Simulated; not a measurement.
# Dielectric response of LiBr (001) films, part 4 of 5

How well do thin rocksalt LiBr (001) films screen a perpendicular field?

Plane-wave DFT, r2SCAN, built-in PAW.

So far. Step 16 (Field on, atoms free, 10 atoms, units 5, field -0.05 …): The dipole is -0.0539 e·Å, and the gap on the mesh 5.722 eV. Step 17 (Response with the atoms relaxed, 10 atoms, units 5): The induced dipole is that of a conductor 12.91 Å thick.

## (18) Relaxation, 16 atoms, units 8

This step: plane-wave DFT, r2SCAN, built-in PAW.

System of this step: LiBr (001), 8 units. The cell holds 16 atoms: 8 Li and 8 Br. Its edges and angles: a = 3.889 Å, b = 3.889 Å, c = 37.250 Å, α = 90.0°, β = 90.0°, γ = 90.0°. It derives from LiBr (rocksalt LiBr). Vacuum lies along c.

The next thickness, treated alike, so that differences show the interior and the faces cancel.

File input.yaml:

```yaml
crystal:
  lattice:
    - [3.8890873, 0.0, 0.0]
    - [0.0, 3.8890873, 0.0]
    - [0.0, 0.0, 37.25]
  atoms:
    - { symbol: Li, position: [0.5, 0.5, 0.2416107383] }
    - { symbol: Br, position: [0.0, 0.0, 0.2416107383] }
    - { symbol: Li, position: [0.0, 0.0, 0.3154362416] }
    - { symbol: Br, position: [0.5, 0.5, 0.3154362416] }
    - { symbol: Li, position: [0.5, 0.5, 0.389261745] }
    - { symbol: Br, position: [0.0, 0.0, 0.389261745] }
    - { symbol: Li, position: [0.0, 0.0, 0.4630872483] }
    - { symbol: Br, position: [0.5, 0.5, 0.4630872483] }
    - { symbol: Li, position: [0.5, 0.5, 0.5369127517] }
    - { symbol: Br, position: [0.0, 0.0, 0.5369127517] }
    - { symbol: Li, position: [0.0, 0.0, 0.610738255] }
    - { symbol: Br, position: [0.5, 0.5, 0.610738255] }
    - { symbol: Li, position: [0.5, 0.5, 0.6845637584] }
    - { symbol: Br, position: [0.0, 0.0, 0.6845637584] }
    - { symbol: Li, position: [0.0, 0.0, 0.7583892617] }
    - { symbol: Br, position: [0.5, 0.5, 0.7583892617] }
kpoints:
  mp_grid: { grid: [8, 8, 1] }
hamiltonian:
  xc: r2scan
scf:
  occupations: { method: fixed }
  convergence: { dr2_threshold: 1.0e-09 }
efield:
  axis: 3
  dipole_correction: true
  ramp_position: 0.97
  ramp_width: 0.06
relax:
  f_tol: 0.003
  max_steps: 100
output:
  write_potential: true
  write_density: true
  volumetric_format: npy
```

The run is started by

```console
> dft run input.yaml --threads 4 --pin off --max-ram 8192MiB --backend cpu --events-out ev --progress --plain --runs-dir out
```

Numbers of over 12 decimals in the logs are rounded to 6 here.

Log:

```text
[...]
Crystal: 16 atoms, lattice volume = 563.406 Å³
Basis set: ecut = 500 eV, 14231 PW (Γ), exchange–correlation on 120×120×1152 points (64 copies of the dense FFT grid, shifted against one another)
Bands: 56, of which v1, the nominal top of the filled ones, is band 40 counted from 1 (39 counted from 0)
Symmetry: 8 space group operations
k-points: 15 of 64
[...]
- { symbol: Li, position: [0.5, 0.5, 0.537010] }
    - { symbol: Br, position: [0, 0.0, 0.536601] }
    - { symbol: Li, position: [0, 0.0, 0.609360] }
    - { symbol: Br, position: [0.5, 0.5, 0.610226] }
    - { symbol: Li, position: [0.5, 0.5, 0.685636] }
    - { symbol: Br, position: [0, 0.0, 0.683049] }
    - { symbol: Li, position: [0, 0.0, 0.752548] }
    - { symbol: Br, position: [0.5, 0.5, 0.758456] }
[key lines of the parts left out:]
SCF converged after 4 iterations
Free energy (F): -24011.409319 eV
Fermi energy:    -1.840797 eV
Dipole field:    D = 0.000000 V/Å  (p = 0.000000 e·Å, saw-weighted, corrected)
Work function:   Φ+ = 6.9023 eV   Φ− = 6.9023 eV
```

Run time: 4.5 min. Hardware: 4 threads of Arm Neoverse N1, shared host; peak memory 2.2 GiB.

Relaxation path:

| step | energy less that of the first step (eV) | largest force component (eV/Å) |
| --- | --- | --- |
| 1 | 0.0000 | 0.2955 |
| 2 | -0.0310 | 0.2670 |
| 3 | -0.0672 | 0.0216 |
| 4 | -0.0683 | 0.0063 |
| 5 | -0.0685 | 0.0009 |
| 6 | -0.0685 | 0.0009 |

The run keeps the 8 symmetry operations that it works with, so distortions that break them were not tested.

The atoms that moved most (Å):

| atom | dx | dy | dz | length |
| --- | --- | --- | --- | --- |
| Li1 | 0.000 | 0.000 | 0.218 | 0.218 |
| Li15 | 0.000 | 0.000 | -0.218 | 0.218 |
| Br14 | 0.000 | 0.000 | -0.056 | 0.056 |
| Br4 | 0.000 | 0.000 | 0.056 | 0.056 |
| Li5 | 0.000 | 0.000 | 0.051 | 0.051 |
| Li11 | 0.000 | 0.000 | -0.051 | 0.051 |
| Li13 | 0.000 | 0.000 | 0.040 | 0.040 |
| Li3 | 0.000 | 0.000 | -0.040 | 0.040 |

Running mean over 2.75 Å of the planar mean; the ramp of the sawtooth is left out. Table of electron's electrostatic potential energy less the highest filled level by z:

| z (Å) | electron's electrostatic potential energy less the highest filled level (eV) |
| --- | --- |
| 5.0 | 6.90 |
| 7.5 | 4.23 |
| 10.0 | -0.440 |
| 12.5 | -0.408 |
| 15.0 | -0.376 |
| 17.5 | -0.375 |
| 20.0 | -0.375 |
| 22.5 | -0.361 |
| 25.0 | -0.410 |
| 27.5 | -0.400 |
| 30.0 | 5.39 |
| 32.5 | 6.90 |

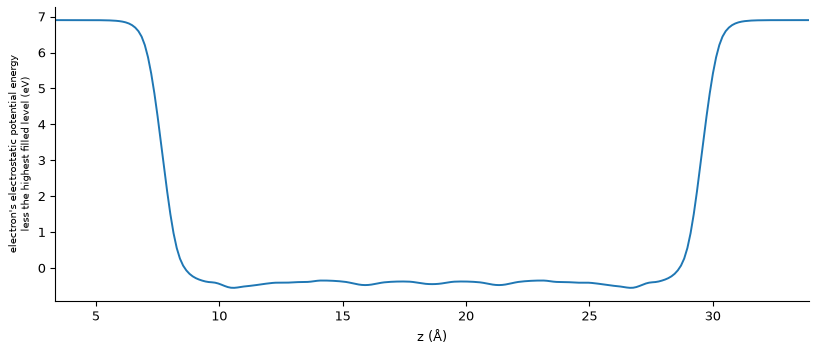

Electron's electrostatic potential energy less the highest filled level, plotted against z.

The relaxation took 6 steps and lowered the energy by 0.068 eV; the largest force on the free atoms ends at 8.5e-4 eV/Å.

The gap is 5.74 eV, with the valence edge 6.90 eV and the conduction edge 1.16 eV under the upper vacuum level.

## (19) The series together

Times are for 4 threads of Arm Neoverse N1, shared host. The series side by side:

| no. | units | gap by band count (eV) | ionisation energy, upper face (eV) | electron affinity, upper face (eV) | time | memory (GiB) |
| --- | --- | --- | --- | --- | --- | --- |
| 1 | 3 | 5.681 | 6.912 | 1.231 | 57 s | 1.2 |
| 2 | 5 | 5.733 | 6.927 | 1.194 | 1.9 min | 1.5 |
| 3 | 8 | 5.742 | 6.902 | 1.160 | 4.5 min | 2.2 |

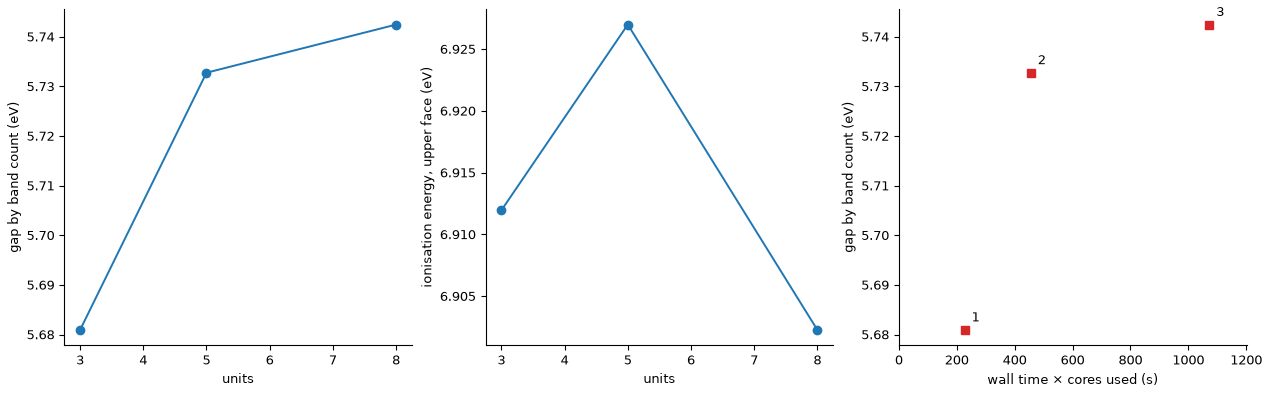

The series as plots; the last panel sets the first result against cost, with the runs numbered as in the table.

The valence density, planar mean (3) oscillates, so the rows of the table below give means over windows of 2 Å about each position, cut where the curve ends. Its maxima inside the range that stand out by 2 % of the span (Å: e/Å³): 9.1: 0.514, 11.8: 0.515, 14.4: 0.514. Its minima: 10.3: 0.0740, 13.2: 0.0740.

The runs together. The valence density, planar mean by z; means over each step:

| z (Å) | 3 (e/Å³) | 5 (e/Å³) | 8 (e/Å³) |
| --- | --- | --- | --- |
| 4 | 1.8e-6 | 1.7e-6 | 1.6e-6 |
| 6 | 8.7e-4 | 8.6e-4 | 7.9e-4 |
| 8 | 0.151 | 0.147 | 0.142 |
| 10 | 0.214 | 0.216 | 0.219 |
| 12 | 0.291 | 0.292 | 0.293 |
| 14 | 0.271 | 0.272 | 0.270 |
| 16 | 0.0640 | 0.171 | 0.173 |
| 18 | 1.8e-4 | 0.241 | 0.242 |
| 20 | 0 | 0.295 | 0.297 |
| 22 | 0 | 0.0181 | 0.246 |

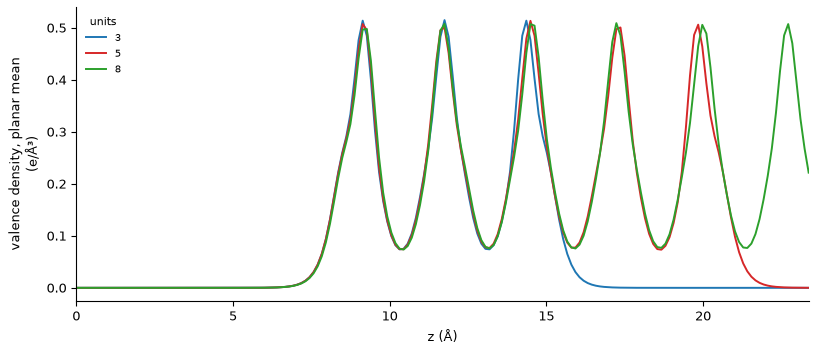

Valence density, planar mean, plotted against z.

## (20) Single point on the relaxed film, 16 atoms, units 8

The next thickness, treated alike, so that differences show the interior and the faces cancel.

File input.yaml:

```yaml
crystal:
  lattice:
    - [3.8890873, 0.0, 0.0]
    - [0.0, 3.8890873, 0.0]
    - [0.0, 0.0, 37.25]
  atoms:
    - { symbol: Li, position: [0.5, 0.5, 0.2474517964] }
    - { symbol: Br, position: [0.0, 0.0, 0.2415442876] }
    - { symbol: Li, position: [0.0, 0.0, 0.3143638955] }
    - { symbol: Br, position: [0.5, 0.5, 0.3169506436] }
    - { symbol: Li, position: [0.5, 0.5, 0.3906398226] }
    - { symbol: Br, position: [0.0, 0.0, 0.3897739852] }
    - { symbol: Li, position: [0.0, 0.0, 0.4629895991] }
    - { symbol: Br, position: [0.5, 0.5, 0.4633991829] }
    - { symbol: Li, position: [0.5, 0.5, 0.5370104011] }
    - { symbol: Br, position: [0.0, 0.0, 0.5366008168] }
    - { symbol: Li, position: [0.0, 0.0, 0.6093601778] }
    - { symbol: Br, position: [0.5, 0.5, 0.6102260143] }
    - { symbol: Li, position: [0.5, 0.5, 0.6856361051] }
    - { symbol: Br, position: [0.0, 0.0, 0.683049356] }
    - { symbol: Li, position: [0.0, 0.0, 0.752548204] }
    - { symbol: Br, position: [0.5, 0.5, 0.7584557121] }
kpoints:
  mp_grid: { grid: [8, 8, 1] }
hamiltonian:
  xc: r2scan
scf:
  occupations: { method: fixed }
  convergence: { dr2_threshold: 1.0e-09 }
efield:
  axis: 3
  dipole_correction: true
  ramp_position: 0.97
  ramp_width: 0.06
output:
  eigenvalues: true
  dos: { projected: true, e_range: [-7, 7] }
  write_potential: true
  write_density: true
  volumetric_format: npy
checkpoint:
  write: end8.run
  compress: false
  write_wavefunctions: false
```

Log:

```text
[...]
Crystal: 16 atoms, lattice volume = 563.406 Å³
Basis set: ecut = 500 eV, 14231 PW (Γ), exchange–correlation on 120×120×1152 points (64 copies of the dense FFT grid, shifted against one another)
Bands: 56, of which v1, the nominal top of the filled ones, is band 40 counted from 1 (39 counted from 0)
Symmetry: 8 space group operations
k-points: 15 of 64
[...]
k-point 1: bands = [... 36 lower, -1.9322, -1.9305, -1.9023, -1.8408, 4.2121, 4.2349, 4.6551, 5.1057, ... 12 higher]
  k-point 2: bands = [... 36 lower, -2.0259, -1.9845, -1.9041, -1.8480, 4.7032, 4.7150, 5.0655, 5.1247, ... 12 higher]
  k-point 14: bands = [... 36 lower, -2.9395, -2.9395, -2.4670, -2.4670, 5.2284, 5.2284, 5.4060, 5.4060, ... 12 higher]
[key lines of the parts left out:]
SCF converged after 11 iterations
Free energy (F): -24011.409319 eV
Fermi energy:    -1.840797 eV
Dipole field:    D = -0.000000 V/Å  (p = -0.000000 e·Å, saw-weighted, corrected)
Work function:   Φ+ = 6.9023 eV   Φ− = 6.9023 eV
```

Run time: 82 s. Hardware: 4 threads; peak memory 2.1 GiB; 5.4 min of CPU time.

Running mean over 2.75 Å of the planar mean; the ramp of the sawtooth is left out. The electron's electrostatic potential energy less the highest filled level by z:

| z (Å) | electron's electrostatic potential energy less the highest filled level (eV) |
| --- | --- |
| 4 | 6.90 |
| 6 | 6.87 |
| 8 | 1.60 |
| 10 | -0.440 |
| 12 | -0.426 |
| 14 | -0.353 |
| 16 | -0.471 |
| 18 | -0.403 |
| 20 | -0.375 |
| 22 | -0.401 |
| 24 | -0.391 |
| 26 | -0.495 |
| 28 | -0.335 |
| 30 | 5.39 |
| 32 | 6.90 |

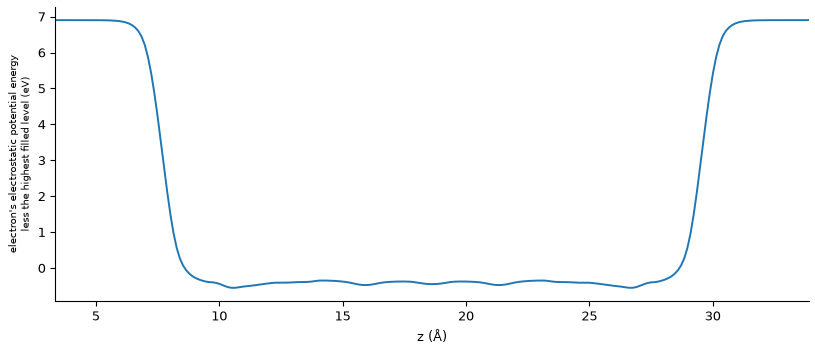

Electron's electrostatic potential energy less the highest filled level against z.

The gap is 5.74 eV, with the valence edge 6.90 eV and the conduction edge 1.16 eV under the upper vacuum level.

## (21) Single point, 16 atoms, units 8, field 0.1 V/Å

Edit input.yaml of step 20 so:

```diff
@@ -28,3 +28,3 @@
   occupations: { method: fixed }
-  convergence: { dr2_threshold: 1.0e-09 }
+  convergence: { dr2_threshold: 1.0e-10 }
 efield:
@@ -34,5 +34,4 @@
   ramp_width: 0.06
+  amplitude: 0.1
 output:
-  eigenvalues: true
-  dos: { projected: true, e_range: [-7, 7] }
   write_potential: true
@@ -40,5 +39 @@
   volumetric_format: npy
-checkpoint:
-  write: end8.run
-  compress: false
-  write_wavefunctions: false
```

Log:

```text
[...]
Crystal: 16 atoms, lattice volume = 563.406 Å³
Basis set: ecut = 500 eV, 14231 PW (Γ), exchange–correlation on 120×120×1152 points (64 copies of the dense FFT grid, shifted against one another)
Bands: 56, of which v1, the nominal top of the filled ones, is band 40 counted from 1 (39 counted from 0)
Symmetry: 8 space group operations
k-points: 15 of 64
[...]
k-point 0: bands = [... 36 lower, -1.9109, -1.8464, -1.6981, -1.6981, 3.6099, 4.1818, 4.4440, 4.7508, ... 12 higher]
  k-point 1: bands = [... 36 lower, -1.8918, -1.8883, -1.7807, -1.6822, 3.8645, 4.5015, 4.6399, 4.9072, ... 12 higher]
  k-point 2: bands = [... 36 lower, -1.9800, -1.8859, -1.8580, -1.6481, 4.3285, 4.9517, 5.0463, 5.1680, ... 12 higher]
  k-point 14: bands = [... 36 lower, -2.9271, -2.8119, -2.7677, -2.1669, 4.9841, 5.2377, 5.4019, 5.5433, ... 12 higher]
[key lines of the parts left out:]
SCF converged after 11 iterations
Free energy (F): -24011.415747 eV
Fermi energy:    -1.603244 eV
Dipole field:    D = 0.041288 V/Å  (p = 0.128553 e·Å, saw-weighted, corrected)
```

Wall time 74 s (4 threads); peak memory 2.2 GiB; 4.9 min of CPU time.

The dipole is 0.129 e·Å, and the gap on the mesh 5.213 eV.

## (22) Atoms held, 16 atoms, units 8, field -0.1 V/Å

Edit input.yaml of step 21 so:

```diff
@@ -34,3 +34,3 @@
   ramp_width: 0.06
-  amplitude: 0.1
+  amplitude: -0.1
 output:
```

Log:

```text
[...]
Crystal: 16 atoms, lattice volume = 563.406 Å³
Basis set: ecut = 500 eV, 14231 PW (Γ), exchange–correlation on 120×120×1152 points (64 copies of the dense FFT grid, shifted against one another)
Bands: 56, of which v1, the nominal top of the filled ones, is band 40 counted from 1 (39 counted from 0)
Symmetry: 8 space group operations
k-points: 15 of 64
[...]
k-point 0: bands = [... 36 lower, -1.9109, -1.8464, -1.6981, -1.6981, 3.6099, 4.1818, 4.4440, 4.7508, ... 12 higher]
  k-point 1: bands = [... 36 lower, -1.8918, -1.8883, -1.7807, -1.6822, 3.8645, 4.5015, 4.6399, 4.9072, ... 12 higher]
  k-point 2: bands = [... 36 lower, -1.9800, -1.8859, -1.8580, -1.6481, 4.3285, 4.9517, 5.0463, 5.1680, ... 12 higher]
  k-point 14: bands = [... 36 lower, -2.9271, -2.8119, -2.7677, -2.1669, 4.9841, 5.2377, 5.4019, 5.5433, ... 12 higher]
[key lines of the parts left out:]
SCF converged after 11 iterations
Free energy (F): -24011.415747 eV
Fermi energy:    -1.603243 eV
Dipole field:    D = -0.041288 V/Å  (p = -0.128553 e·Å, saw-weighted, corrected)
```

Elapsed: 74 s, on 4 threads; peak memory 2.2 GiB; 4.9 min of CPU time.

The dipole is -0.129 e·Å, and the gap on the mesh 5.213 eV.

## (23) Response with the atoms held, 16 atoms, units 8

This step: plane-wave DFT, r2SCAN, built-in PAW; response to a field along the normal, atoms held.

Local field over the applied field, running mean. From the potentials at -0.1 and 0.1 V/Å; running mean over 2.75 Å, taken twice. Table of local field over applied field by z:

| z (Å) | local field over applied field |
| --- | --- |
| 5.0 | 0.988 |
| 7.5 | 0.655 |
| 10.0 | 0.310 |
| 12.5 | 0.314 |
| 15.0 | 0.311 |
| 17.5 | 0.312 |
| 20.0 | 0.312 |
| 22.5 | 0.311 |
| 25.0 | 0.314 |
| 27.5 | 0.317 |
| 30.0 | 0.711 |
| 32.5 | 0.993 |

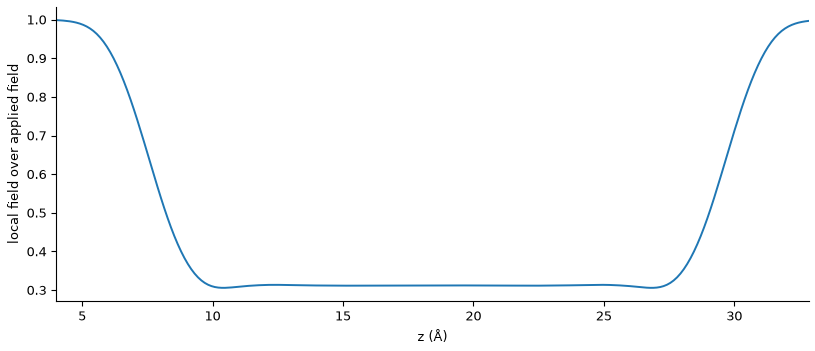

Local field over applied field, plotted against z.

The induced dipole is that of a conductor 15.38 Å thick.

## (24) Field on, atoms free, 16 atoms, units 8, field 0.05 V/Å

This step: plane-wave DFT, r2SCAN, built-in PAW.

The same pair of relaxations in the field for this thickness.

Edit input.yaml of step 22 so:

```diff
@@ -34,3 +34,6 @@
   ramp_width: 0.06
-  amplitude: -0.1
+  amplitude: 0.05
+relax:
+  f_tol: 0.0006
+  max_steps: 70
 output:
```

Log:

```text
[...]
Crystal: 16 atoms, lattice volume = 563.406 Å³
Basis set: ecut = 500 eV, 14231 PW (Γ), exchange–correlation on 120×120×1152 points (64 copies of the dense FFT grid, shifted against one another)
Bands: 56, of which v1, the nominal top of the filled ones, is band 40 counted from 1 (39 counted from 0)
Symmetry: 8 space group operations
k-points: 15 of 64
[...]
- { symbol: Br, position: [0.5, 0.5, 0.463306] }
    - { symbol: Li, position: [0.5, 0.5, 0.537104] }
    - { symbol: Br, position: [0, 0.0, 0.536516] }
    - { symbol: Li, position: [0, 0.0, 0.609455] }
    - { symbol: Br, position: [0.5, 0.5, 0.610120] }
    - { symbol: Li, position: [0.5, 0.5, 0.685731] }
    - { symbol: Br, position: [0, 0.0, 0.682970] }
    - { symbol: Li, position: [0, 0.0, 0.752609] }
    - { symbol: Br, position: [0.5, 0.5, 0.758317] }
[key lines of the parts left out:]
SCF converged after 2 iterations
Free energy (F): -24011.411459 eV
Fermi energy:    -1.838024 eV
Dipole field:    D = 0.027484 V/Å  (p = 0.085573 e·Å, saw-weighted, corrected)
```

The job ended after 3.6 min (4 threads; peak memory 2.2 GiB; 14 min of CPU time).

The relaxation took 5 steps and lowered the energy by 5.3e-4 eV; the largest force on the free atoms ends at 1.5e-4 eV/Å.

The dipole is 0.0856 e·Å, and the gap on the mesh 5.711 eV.

## (25) Relaxing in the field, 16 atoms, units 8, field -0.05 V/Å

The opposite sign, again from the field-free geometry; the difference of the two cancels what relaxes without a field.

Edit input.yaml of step 24 so:

```diff
@@ -34,3 +34,3 @@
   ramp_width: 0.06
-  amplitude: 0.05
+  amplitude: -0.05
 relax:
```

Log:

```text
[...]
Crystal: 16 atoms, lattice volume = 563.406 Å³
Basis set: ecut = 500 eV, 14231 PW (Γ), exchange–correlation on 120×120×1152 points (64 copies of the dense FFT grid, shifted against one another)
Bands: 56, of which v1, the nominal top of the filled ones, is band 40 counted from 1 (39 counted from 0)
Symmetry: 8 space group operations
k-points: 15 of 64
[...]
- { symbol: Br, position: [0.5, 0.5, 0.463484] }
    - { symbol: Li, position: [0.5, 0.5, 0.536901] }
    - { symbol: Br, position: [0, 0.0, 0.536693] }
    - { symbol: Li, position: [0, 0.0, 0.609262] }
    - { symbol: Br, position: [0.5, 0.5, 0.610315] }
    - { symbol: Li, position: [0.5, 0.5, 0.685499] }
    - { symbol: Br, position: [0, 0.0, 0.683108] }
    - { symbol: Li, position: [0, 0.0, 0.752461] }
    - { symbol: Br, position: [0.5, 0.5, 0.758572] }
[key lines of the parts left out:]
SCF converged after 3 iterations
Free energy (F): -24011.411459 eV
Fermi energy:    -1.838011 eV
Dipole field:    D = -0.027480 V/Å  (p = -0.085561 e·Å, saw-weighted, corrected)
```

The job ended after 4.3 min (4 threads; peak memory 2.2 GiB; 17 min of CPU time).

The relaxation took 6 steps and lowered the energy by 5.3e-4 eV; the largest force on the free atoms ends at 1.9e-4 eV/Å.

The dipole is -0.0856 e·Å, and the gap on the mesh 5.711 eV.

## (26) Response with the atoms relaxed, 16 atoms, units 8

This step: plane-wave DFT, r2SCAN, built-in PAW; response to a field along the normal, atoms relaxed.

Local field over the applied field, running mean. From the potentials at -0.05 and 0.05 V/Å; running mean over 2.75 Å, taken twice. Local field over applied field against z:

| z (Å) | local field over applied field |
| --- | --- |
| 6 | 0.797 |
| 8 | 0.451 |
| 10 | 0.0849 |
| 12 | -0.00878 |
| 14 | 0.115 |
| 16 | 0.0689 |
| 18 | 0.0781 |
| 20 | 0.0618 |
| 22 | 0.0793 |
| 24 | 0.0881 |
| 26 | -0.0270 |
| 28 | 0.303 |
| 30 | 0.635 |
| 32 | 0.960 |

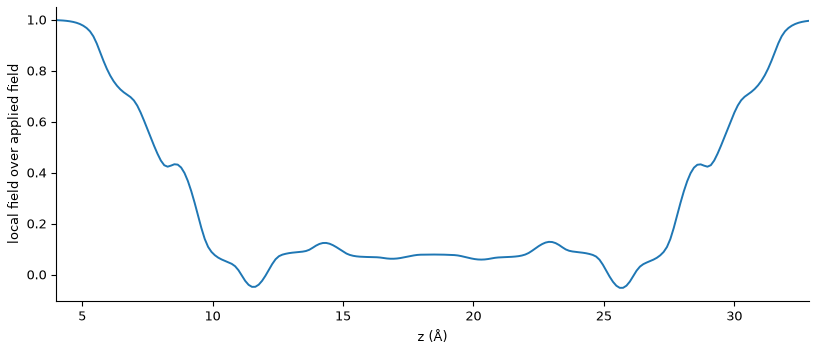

Local field over applied field against z.

The induced dipole is that of a conductor 20.47 Å thick.

## (27) Electronic ε from the series

This step: plane-wave DFT, r2SCAN, built-in PAW; permittivity from the thickness series, atoms held.

Each added layer adds t(1 − 1/ε) to the dipole term, so the slope against thickness gives ε without a choice of where the film ends.

Numbers from this step:

- slope: 0.6864
- intercept of the fit: 2.159 Å
- ε of the interior: 3.189

Equivalent conductor thickness against distance between the outer atoms:

| distance between the outer atoms (Å) | equivalent conductor thickness (Å) |
| --- | --- |
| 5.56 | 5.98 |
| 11.05 | 9.74 |
| 19.25 | 15.4 |

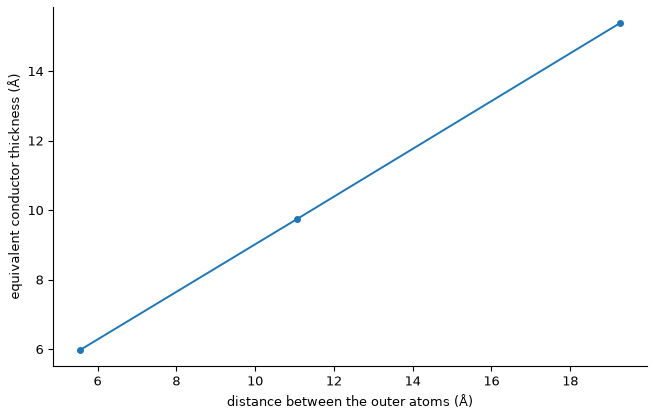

Equivalent conductor thickness, plotted against distance between the outer atoms.

By hand, from the thinnest and the thickest film: slope = (15.380 − 5.981) / (19.255 − 5.562) = 0.686, so ε = 1/(1 − 0.686) = 3.19.

(Part 4 of 5 ends here.)

[Logs are printed without paths, hosts, clocks, repeated set-up lines and the standing remarks that a program may print on its own settings, such as how far it seeks lower states.]

[Hosts, paths, dates, database ids (printed as entryN), source tags and the programs' standing remarks are cut or masked in the printed files.]

[Maps of the electrostatic potential energy from the program leave out the sawtooth potential of an applied field or a dipole correction, so their vacuum need not be flat; planar profiles and work functions include it.]
